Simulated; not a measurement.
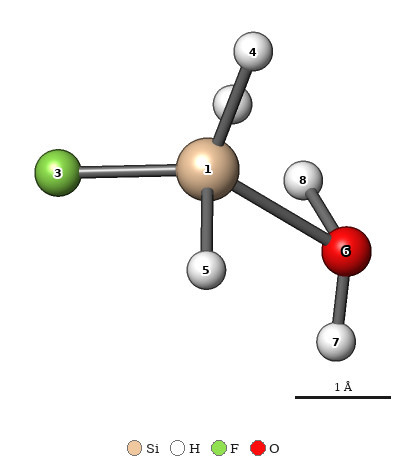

Fig. 1: The input geometry (ball-and-stick view, seen at a tilt; atoms are numbered from 1 in the order of the input). Bond lengths as drawn: F–Si 1.62 Å, H–O 0.97 to 1.17 Å, H–Si 1.48 to 1.49 Å and O–Si 1.90 Å.

Molecular dynamics of SiH5OF (part 1 of 3)

- system: SiH5OF
- method: RKS B3LYP/6-31G*

It belongs to a series of runs on one base structure; here: dynamics from the highest image of the converged band. Figures and captions count atoms from 1; the log counts them from 0 in places.

### Input
```yaml
crystal:
  periodic: [false, false, false]
  atoms:
    - { symbol: Si, position_ang: [-0.226232, 0.067976, -0.136149] }
    - { symbol: H, position_ang: [-0.117835, 0.560655, 1.544645] }
    - { symbol: F, position_ang: [1.218528, -0.635533, 0.091349] }
    - { symbol: H, position_ang: [-0.199492, 1.478004, -0.582195] }
    - { symbol: H, position_ang: [-0.686317, -0.746304, -1.30144] }
    - { symbol: O, position_ang: [-1.869392, -0.269997, 0.74559] }
    - { symbol: H, position_ang: [-2.140933, -1.204145, 0.80534] }
    - { symbol: H, position_ang: [-1.117927, 0.119643, 1.553359] }
basis:
  gaussian: { orbitals: "6-31G*" }
hamiltonian:
  xc: b3lyp
md:
  timestep: 0.5
  n_steps: 200
  ensemble: nve
  temperature: 100.0
  initial_velocities: maxwell_boltzmann
  seed: 2655
```

Hardware: 1 thread of Arm Neoverse V2, 24 GiB of memory available, shared host.

Run as:
```bash
dft run input.yaml --threads 1 --pin off --max-ram 2048MiB --backend cpu --events-out ev --progress --plain --runs-dir out
```

### The program's output
```
Engine: dft, aarch64-unknown-linux-gnu
Functional definition: B3LYP
  parameter a0 = 0.2
  parameter ax = 0.72
  parameter ac = 0.81
  exchange = (1 - a0 - ax)*slater_x + ax*b88_x + a0*exact_x
  correlation = (1 - ac)*vwn_rpa_c + ac*lyp_c
619 factors; integrals over basis functions are off by at most 6.3e-4 eV
mean field evaluation 1: about -12718.1659 eV, gradient 5.1e1 eV
mean field evaluation 2: about -12710.3070 eV, gradient 8.5e1 eV
mean field evaluation 4: about -12722.2115 eV, gradient 3.3e0 eV
mean field evaluation 8: about -12722.2439 eV, gradient 2.1e-2 eV
mean field -12722.24390906 eV, -467.5338402114 hartree, gradient 1.1e-5 eV, S^2 0.000000; 0 other end points of the search recorded, 0 dependent functions left out
the calculation of the forces begins
reference -12722.24411390 eV, -467.5338477391 hartree; 18, 18 occupied and 41, 41 virtual orbitals, 619 factors
md step     0: t =     0.00 fs  T =   100.0 K  F+E_penalty+E_count = -12722.24390906 eV  E_kin = 0.077556 eV  conserved = -12722.16635306 eV  (23 SCF iters)
these checks for a lower state are left out or cut short: starts, cluster_reference, orbital_swaps, neighbouring_geometries, increment
619 factors; integrals over basis functions are off by at most 6.3e-4 eV
mean field evaluation 16: about -12722.2425 eV, gradient 5.0e-1 eV
mean field -12722.24340559 eV, -467.5338217092 hartree, gradient 1.3e-5 eV, S^2 0.000000; 0 other end points of the search recorded, 0 dependent functions left out
the calculation of the forces begins
reference -12722.24361032 eV, -467.5338292329 hartree; 18, 18 occupied and 41, 41 virtual orbitals, 619 factors
md step     1: t =     0.50 fs  T =    99.4 K  F+E_penalty+E_count = -12722.24340559 eV  E_kin = 0.077066 eV  conserved = -12722.16633948 eV  (23 SCF iters)
[... from here on the SCF iterations and repeated set-up lines of each step are left out, up to the last step ...]
md step     2: t =     1.00 fs  T =    97.4 K  F+E_penalty+E_count = -12722.24183008 eV  E_kin = 0.075523 eV  conserved = -12722.16630708 eV  (23 SCF iters)
md step     3: t =     1.50 fs  T =    94.7 K  F+E_penalty+E_count = -12722.23968381 eV  E_kin = 0.073417 eV  conserved = -12722.16626720 eV  (23 SCF iters)
md step     4: t =     2.00 fs  T =    92.0 K  F+E_penalty+E_count = -12722.23758554 eV  E_kin = 0.071352 eV  conserved = -12722.16623354 eV  (23 SCF iters)
md step     5: t =     2.50 fs  T =    90.1 K  F+E_penalty+E_count = -12722.23606115 eV  E_kin = 0.069846 eV  conserved = -12722.16621516 eV  (23 SCF iters)
md step     6: t =     3.00 fs  T =    89.2 K  F+E_penalty+E_count = -12722.23540694 eV  E_kin = 0.069195 eV  conserved = -12722.16621154 eV  (23 SCF iters)
md step     7: t =     3.50 fs  T =    89.6 K  F+E_penalty+E_count = -12722.23569661 eV  E_kin = 0.069483 eV  conserved = -12722.16621375 eV  (23 SCF iters)
md step     8: t =     4.00 fs  T =    91.2 K  F+E_penalty+E_count = -12722.23691618 eV  E_kin = 0.070706 eV  conserved = -12722.16621058 eV  (23 SCF iters)
md step     9: t =     4.50 fs  T =    94.1 K  F+E_penalty+E_count = -12722.23913784 eV  E_kin = 0.072943 eV  conserved = -12722.16619502 eV  (25 SCF iters)
md step    10: t =     5.00 fs  T =    98.6 K  F+E_penalty+E_count = -12722.24263097 eV  E_kin = 0.076463 eV  conserved = -12722.16616794 eV  (25 SCF iters)
md step    11: t =     5.50 fs  T =   105.4 K  F+E_penalty+E_count = -12722.24785365 eV  E_kin = 0.081716 eV  conserved = -12722.16613746 eV  (25 SCF iters)
md step    12: t =     6.00 fs  T =   115.0 K  F+E_penalty+E_count = -12722.25533228 eV  E_kin = 0.089217 eV  conserved = -12722.16611542 eV  (25 SCF iters)
md step    13: t =     6.50 fs  T =   128.1 K  F+E_penalty+E_count = -12722.26548350 eV  E_kin = 0.099370 eV  conserved = -12722.16611302 eV  (25 SCF iters)
md step    14: t =     7.00 fs  T =   144.8 K  F+E_penalty+E_count = -12722.27844694 eV  E_kin = 0.112310 eV  conserved = -12722.16613682 eV  (24 SCF iters)
md step    15: t =     7.50 fs  T =   164.8 K  F+E_penalty+E_count = -12722.29399009 eV  E_kin = 0.127804 eV  conserved = -12722.16618629 eV  (24 SCF iters)
md step    16: t =     8.00 fs  T =   187.3 K  F+E_penalty+E_count = -12722.31152750 eV  E_kin = 0.145276 eV  conserved = -12722.16625164 eV  (24 SCF iters)
md step    17: t =     8.50 fs  T =   211.4 K  F+E_penalty+E_count = -12722.33027821 eV  E_kin = 0.163964 eV  conserved = -12722.16631449 eV  (24 SCF iters)
md step    18: t =     9.00 fs  T =   236.2 K  F+E_penalty+E_count = -12722.34954902 eV  E_kin = 0.183198 eV  conserved = -12722.16635118 eV  (24 SCF iters)
md step    19: t =     9.50 fs  T =   261.4 K  F+E_penalty+E_count = -12722.36907876 eV  E_kin = 0.202737 eV  conserved = -12722.16634221 eV  (23 SCF iters)
md step    20: t =    10.00 fs  T =   287.5 K  F+E_penalty+E_count = -12722.38929794 eV  E_kin = 0.223012 eV  conserved = -12722.16628611 eV  (24 SCF iters)
md step    21: t =    10.50 fs  T =   316.0 K  F+E_penalty+E_count = -12722.41130174 eV  E_kin = 0.245091 eV  conserved = -12722.16621092 eV  (24 SCF iters)
md step    22: t =    11.00 fs  T =   348.4 K  F+E_penalty+E_count = -12722.43638710 eV  E_kin = 0.270216 eV  conserved = -12722.16617070 eV  (24 SCF iters)
md step    23: t =    11.50 fs  T =   385.6 K  F+E_penalty+E_count = -12722.46523894 eV  E_kin = 0.299021 eV  conserved = -12722.16621778 eV  (24 SCF iters)
md step    24: t =    12.00 fs  T =   426.6 K  F+E_penalty+E_count = -12722.49718411 eV  E_kin = 0.330820 eV  conserved = -12722.16636430 eV  (23 SCF iters)
md step    25: t =    12.50 fs  T =   468.7 K  F+E_penalty+E_count = -12722.53006256 eV  E_kin = 0.363498 eV  conserved = -12722.16656414 eV  (24 SCF iters)
md step    26: t =    13.00 fs  T =   508.3 K  F+E_penalty+E_count = -12722.56095618 eV  E_kin = 0.394221 eV  conserved = -12722.16673560 eV  (24 SCF iters)
md step    27: t =    13.50 fs  T =   542.4 K  F+E_penalty+E_count = -12722.58743501 eV  E_kin = 0.420628 eV  conserved = -12722.16680685 eV  (24 SCF iters)
md step    28: t =    14.00 fs  T =   569.8 K  F+E_penalty+E_count = -12722.60863598 eV  E_kin = 0.441883 eV  conserved = -12722.16675343 eV  (24 SCF iters)
md step    29: t =    14.50 fs  T =   591.9 K  F+E_penalty+E_count = -12722.62563004 eV  E_kin = 0.459027 eV  conserved = -12722.16660292 eV  (24 SCF iters)
md step    30: t =    15.00 fs  T =   611.9 K  F+E_penalty+E_count = -12722.64098938 eV  E_kin = 0.474574 eV  conserved = -12722.16641552 eV  (24 SCF iters)
md step    31: t =    15.50 fs  T =   633.8 K  F+E_penalty+E_count = -12722.65784093 eV  E_kin = 0.491584 eV  conserved = -12722.16625739 eV  (24 SCF iters)
md step    32: t =    16.00 fs  T =   661.0 K  F+E_penalty+E_count = -12722.67881544 eV  E_kin = 0.512636 eV  conserved = -12722.16617921 eV  (24 SCF iters)
md step    33: t =    16.50 fs  T =   695.0 K  F+E_penalty+E_count = -12722.70522606 eV  E_kin = 0.539020 eV  conserved = -12722.16620564 eV  (24 SCF iters)
md step    34: t =    17.00 fs  T =   735.4 K  F+E_penalty+E_count = -12722.73666589 eV  E_kin = 0.570336 eV  conserved = -12722.16633018 eV  (24 SCF iters)
md step    35: t =    17.50 fs  T =   779.6 K  F+E_penalty+E_count = -12722.77110469 eV  E_kin = 0.604588 eV  conserved = -12722.16651630 eV  (23 SCF iters)
md step    36: t =    18.00 fs  T =   823.6 K  F+E_penalty+E_count = -12722.80546857 eV  E_kin = 0.638764 eV  conserved = -12722.16670459 eV  (24 SCF iters)
md step    37: t =    18.50 fs  T =   863.6 K  F+E_penalty+E_count = -12722.83658360 eV  E_kin = 0.669756 eV  conserved = -12722.16682796 eV  (24 SCF iters)
md step    38: t =    19.00 fs  T =   896.6 K  F+E_penalty+E_count = -12722.86223064 eV  E_kin = 0.695394 eV  conserved = -12722.16683679 eV  (24 SCF iters)
md step    39: t =    19.50 fs  T =   922.2 K  F+E_penalty+E_count = -12722.88191665 eV  E_kin = 0.715188 eV  conserved = -12722.16672875 eV  (25 SCF iters)
md step    40: t =    20.00 fs  T =   941.7 K  F+E_penalty+E_count = -12722.89692795 eV  E_kin = 0.730366 eV  conserved = -12722.16656184 eV  (24 SCF iters)
md step    41: t =    20.50 fs  T =   958.1 K  F+E_penalty+E_count = -12722.90948497 eV  E_kin = 0.743054 eV  conserved = -12722.16643091 eV  (24 SCF iters)
md step    42: t =    21.00 fs  T =   973.4 K  F+E_penalty+E_count = -12722.92136637 eV  E_kin = 0.754957 eV  conserved = -12722.16640889 eV  (24 SCF iters)
md step    43: t =    21.50 fs  T =   988.1 K  F+E_penalty+E_count = -12722.93285702 eV  E_kin = 0.766362 eV  conserved = -12722.16649503 eV  (24 SCF iters)
md step    44: t =    22.00 fs  T =  1000.7 K  F+E_penalty+E_count = -12722.94275668 eV  E_kin = 0.776140 eV  conserved = -12722.16661707 eV  (24 SCF iters)
md step    45: t =    22.50 fs  T =  1009.3 K  F+E_penalty+E_count = -12722.94942102 eV  E_kin = 0.782736 eV  conserved = -12722.16668498 eV  (24 SCF iters)
md step    46: t =    23.00 fs  T =  1012.7 K  F+E_penalty+E_count = -12722.95206668 eV  E_kin = 0.785418 eV  conserved = -12722.16664902 eV  (24 SCF iters)
md step    47: t =    23.50 fs  T =  1012.2 K  F+E_penalty+E_count = -12722.95150166 eV  E_kin = 0.784983 eV  conserved = -12722.16651822 eV  (24 SCF iters)
md step    48: t =    24.00 fs  T =  1010.4 K  F+E_penalty+E_count = -12722.94997527 eV  E_kin = 0.783632 eV  conserved = -12722.16634334 eV  (24 SCF iters)
md step    49: t =    24.50 fs  T =  1011.1 K  F+E_penalty+E_count = -12722.95038521 eV  E_kin = 0.784198 eV  conserved = -12722.16618681 eV  (24 SCF iters)
md step    50: t =    25.00 fs  T =  1017.6 K  F+E_penalty+E_count = -12722.95529227 eV  E_kin = 0.789193 eV  conserved = -12722.16609904 eV  (24 SCF iters)
md step    51: t =    25.50 fs  T =  1031.5 K  F+E_penalty+E_count = -12722.96611057 eV  E_kin = 0.800003 eV  conserved = -12722.16610749 eV  (23 SCF iters)
md step    52: t =    26.00 fs  T =  1052.7 K  F+E_penalty+E_count = -12722.98266646 eV  E_kin = 0.816454 eV  conserved = -12722.16621244 eV  (23 SCF iters)
md step    53: t =    26.50 fs  T =  1079.0 K  F+E_penalty+E_count = -12723.00319723 eV  E_kin = 0.836810 eV  conserved = -12722.16638768 eV  (23 SCF iters)
md step    54: t =    27.00 fs  T =  1106.6 K  F+E_penalty+E_count = -12723.02478936 eV  E_kin = 0.858207 eV  conserved = -12722.16658244 eV  (24 SCF iters)
md step    55: t =    27.50 fs  T =  1131.4 K  F+E_penalty+E_count = -12723.04420344 eV  E_kin = 0.877472 eV  conserved = -12722.16673130 eV  (24 SCF iters)
md step    56: t =    28.00 fs  T =  1150.3 K  F+E_penalty+E_count = -12723.05891877 eV  E_kin = 0.892144 eV  conserved = -12722.16677524 eV  (24 SCF iters)
md step    57: t =    28.50 fs  T =  1162.2 K  F+E_penalty+E_count = -12723.06805890 eV  E_kin = 0.901367 eV  conserved = -12722.16669155 eV  (24 SCF iters)
md step    58: t =    29.00 fs  T =  1168.5 K  F+E_penalty+E_count = -12723.07273369 eV  E_kin = 0.906215 eV  conserved = -12722.16651902 eV  (24 SCF iters)
md step    59: t =    29.50 fs  T =  1172.2 K  F+E_penalty+E_count = -12723.07545295 eV  E_kin = 0.909105 eV  conserved = -12722.16634835 eV  (24 SCF iters)
md step    60: t =    30.00 fs  T =  1176.6 K  F+E_penalty+E_count = -12723.07877818 eV  E_kin = 0.912508 eV  conserved = -12722.16626996 eV  (25 SCF iters)
md step    61: t =    30.50 fs  T =  1183.2 K  F+E_penalty+E_count = -12723.08399053 eV  E_kin = 0.917680 eV  conserved = -12722.16631103 eV  (23 SCF iters)
md step    62: t =    31.00 fs  T =  1191.7 K  F+E_penalty+E_count = -12723.09066973 eV  E_kin = 0.924248 eV  conserved = -12722.16642150 eV  (24 SCF iters)
md step    63: t =    31.50 fs  T =  1200.3 K  F+E_penalty+E_count = -12723.09740373 eV  E_kin = 0.930886 eV  conserved = -12722.16651813 eV  (24 SCF iters)
md step    64: t =    32.00 fs  T =  1207.5 K  F+E_penalty+E_count = -12723.10299895 eV  E_kin = 0.936455 eV  conserved = -12722.16654437 eV  (24 SCF iters)
md step    65: t =    32.50 fs  T =  1213.1 K  F+E_penalty+E_count = -12723.10731965 eV  E_kin = 0.940823 eV  conserved = -12722.16649655 eV  (24 SCF iters)
md step    66: t =    33.00 fs  T =  1218.4 K  F+E_penalty+E_count = -12723.11134968 eV  E_kin = 0.944940 eV  conserved = -12722.16640982 eV  (25 SCF iters)
md step    67: t =    33.50 fs  T =  1225.3 K  F+E_penalty+E_count = -12723.11665399 eV  E_kin = 0.950324 eV  conserved = -12722.16633000 eV  (24 SCF iters)
md step    68: t =    34.00 fs  T =  1235.7 K  F+E_penalty+E_count = -12723.12465520 eV  E_kin = 0.958362 eV  conserved = -12722.16629272 eV  (24 SCF iters)
md step    69: t =    34.50 fs  T =  1250.4 K  F+E_penalty+E_count = -12723.13605116 eV  E_kin = 0.969735 eV  conserved = -12722.16631566 eV  (24 SCF iters)
md step    70: t =    35.00 fs  T =  1268.9 K  F+E_penalty+E_count = -12723.15051603 eV  E_kin = 0.984118 eV  conserved = -12722.16639845 eV  (24 SCF iters)
md step    71: t =    35.50 fs  T =  1289.6 K  F+E_penalty+E_count = -12723.16671319 eV  E_kin = 1.000192 eV  conserved = -12722.16652161 eV  (24 SCF iters)
md step    72: t =    36.00 fs  T =  1310.0 K  F+E_penalty+E_count = -12723.18262668 eV  E_kin = 1.015980 eV  conserved = -12722.16664702 eV  (24 SCF iters)
md step    73: t =    36.50 fs  T =  1327.4 K  F+E_penalty+E_count = -12723.19619789 eV  E_kin = 1.029476 eV  conserved = -12722.16672185 eV  (24 SCF iters)
md step    74: t =    37.00 fs  T =  1340.3 K  F+E_penalty+E_count = -12723.20617837 eV  E_kin = 1.039483 eV  conserved = -12722.16669499 eV  (24 SCF iters)
md step    75: t =    37.50 fs  T =  1349.2 K  F+E_penalty+E_count = -12723.21292781 eV  E_kin = 1.046382 eV  conserved = -12722.16654565 eV  (24 SCF iters)
md step    76: t =    38.00 fs  T =  1356.9 K  F+E_penalty+E_count = -12723.21870389 eV  E_kin = 1.052390 eV  conserved = -12722.16631416 eV  (25 SCF iters)
md step    77: t =    38.50 fs  T =  1367.9 K  F+E_penalty+E_count = -12723.22701253 eV  E_kin = 1.060911 eV  conserved = -12722.16610198 eV  (24 SCF iters)
md step    78: t =    39.00 fs  T =  1386.1 K  F+E_penalty+E_count = -12723.24105376 eV  E_kin = 1.075032 eV  conserved = -12722.16602177 eV  (24 SCF iters)
md step    79: t =    39.50 fs  T =  1413.1 K  F+E_penalty+E_count = -12723.26203265 eV  E_kin = 1.095912 eV  conserved = -12722.16612104 eV  (24 SCF iters)
md step    80: t =    40.00 fs  T =  1446.8 K  F+E_penalty+E_count = -12723.28845017 eV  E_kin = 1.122104 eV  conserved = -12722.16634581 eV  (24 SCF iters)
md step    81: t =    40.50 fs  T =  1483.2 K  F+E_penalty+E_count = -12723.31690009 eV  E_kin = 1.150320 eV  conserved = -12722.16658038 eV  (25 SCF iters)
md step    82: t =    41.00 fs  T =  1517.7 K  F+E_penalty+E_count = -12723.34380084 eV  E_kin = 1.177076 eV  conserved = -12722.16672530 eV  (24 SCF iters)
md step    83: t =    41.50 fs  T =  1547.5 K  F+E_penalty+E_count = -12723.36692174 eV  E_kin = 1.200176 eV  conserved = -12722.16674620 eV  (24 SCF iters)
md step    84: t =    42.00 fs  T =  1572.1 K  F+E_penalty+E_count = -12723.38594276 eV  E_kin = 1.219271 eV  conserved = -12722.16667211 eV  (24 SCF iters)
md step    85: t =    42.50 fs  T =  1593.0 K  F+E_penalty+E_count = -12723.40204531 eV  E_kin = 1.235484 eV  conserved = -12722.16656146 eV  (24 SCF iters)
md step    86: t =    43.00 fs  T =  1612.4 K  F+E_penalty+E_count = -12723.41701303 eV  E_kin = 1.250543 eV  conserved = -12722.16646975 eV  (24 SCF iters)
md step    87: t =    43.50 fs  T =  1632.3 K  F+E_penalty+E_count = -12723.43234294 eV  E_kin = 1.265911 eV  conserved = -12722.16643229 eV  (24 SCF iters)
md step    88: t =    44.00 fs  T =  1653.3 K  F+E_penalty+E_count = -12723.44866441 eV  E_kin = 1.282206 eV  conserved = -12722.16645883 eV  (24 SCF iters)
md step    89: t =    44.50 fs  T =  1675.0 K  F+E_penalty+E_count = -12723.46557090 eV  E_kin = 1.299036 eV  conserved = -12722.16653485 eV  (24 SCF iters)
md step    90: t =    45.00 fs  T =  1695.9 K  F+E_penalty+E_count = -12723.48186013 eV  E_kin = 1.315237 eV  conserved = -12722.16662313 eV  (24 SCF iters)
md step    91: t =    45.50 fs  T =  1714.2 K  F+E_penalty+E_count = -12723.49613503 eV  E_kin = 1.329462 eV  conserved = -12722.16667256 eV  (24 SCF iters)
md step    92: t =    46.00 fs  T =  1729.1 K  F+E_penalty+E_count = -12723.50762492 eV  E_kin = 1.340990 eV  conserved = -12722.16663451 eV  (24 SCF iters)
md step    93: t =    46.50 fs  T =  1741.2 K  F+E_penalty+E_count = -12723.51693297 eV  E_kin = 1.350435 eV  conserved = -12722.16649837 eV  (24 SCF iters)
md step    94: t =    47.00 fs  T =  1753.4 K  F+E_penalty+E_count = -12723.52619824 eV  E_kin = 1.359890 eV  conserved = -12722.16630806 eV  (24 SCF iters)
md step    95: t =    47.50 fs  T =  1769.2 K  F+E_penalty+E_count = -12723.53830266 eV  E_kin = 1.372128 eV  conserved = -12722.16617504 eV  (24 SCF iters)
md step    96: t =    48.00 fs  T =  1791.0 K  F+E_penalty+E_count = -12723.55520707 eV  E_kin = 1.389005 eV  conserved = -12722.16620168 eV  (24 SCF iters)
md step    97: t =    48.50 fs  T =  1818.1 K  F+E_penalty+E_count = -12723.57643447 eV  E_kin = 1.410032 eV  conserved = -12722.16640224 eV  (24 SCF iters)
md step    98: t =    49.00 fs  T =  1846.7 K  F+E_penalty+E_count = -12723.59887359 eV  E_kin = 1.432193 eV  conserved = -12722.16668104 eV  (24 SCF iters)
md step    99: t =    49.50 fs  T =  1871.3 K  F+E_penalty+E_count = -12723.61820988 eV  E_kin = 1.451311 eV  conserved = -12722.16689854 eV  (24 SCF iters)
md step   100: t =    50.00 fs  T =  1887.8 K  F+E_penalty+E_count = -12723.63103755 eV  E_kin = 1.464077 eV  conserved = -12722.16696051 eV  (24 SCF iters)
md step   101: t =    50.50 fs  T =  1894.7 K  F+E_penalty+E_count = -12723.63633053 eV  E_kin = 1.469472 eV  conserved = -12722.16685855 eV  (24 SCF iters)
md step   102: t =    51.00 fs  T =  1894.1 K  F+E_penalty+E_count = -12723.63562128 eV  E_kin = 1.468969 eV  conserved = -12722.16665236 eV  (24 SCF iters)
md step   103: t =    51.50 fs  T =  1889.8 K  F+E_penalty+E_count = -12723.63211432 eV  E_kin = 1.465688 eV  conserved = -12722.16642643 eV  (24 SCF iters)
md step   104: t =    52.00 fs  T =  1886.5 K  F+E_penalty+E_count = -12723.62936977 eV  E_kin = 1.463115 eV  conserved = -12722.16625526 eV  (24 SCF iters)
md step   105: t =    52.50 fs  T =  1887.6 K  F+E_penalty+E_count = -12723.63011118 eV  E_kin = 1.463926 eV  conserved = -12722.16618516 eV  (24 SCF iters)
md step   106: t =    53.00 fs  T =  1894.4 K  F+E_penalty+E_count = -12723.63546897 eV  E_kin = 1.469241 eV  conserved = -12722.16622819 eV  (24 SCF iters)
```

Time and hardware: the B3LYP/6-31G* dynamics run behind this (8 atoms in its input) took 4.6 min on one thread of Arm Neoverse V2. The machine was shared with other jobs. The program was a development build.
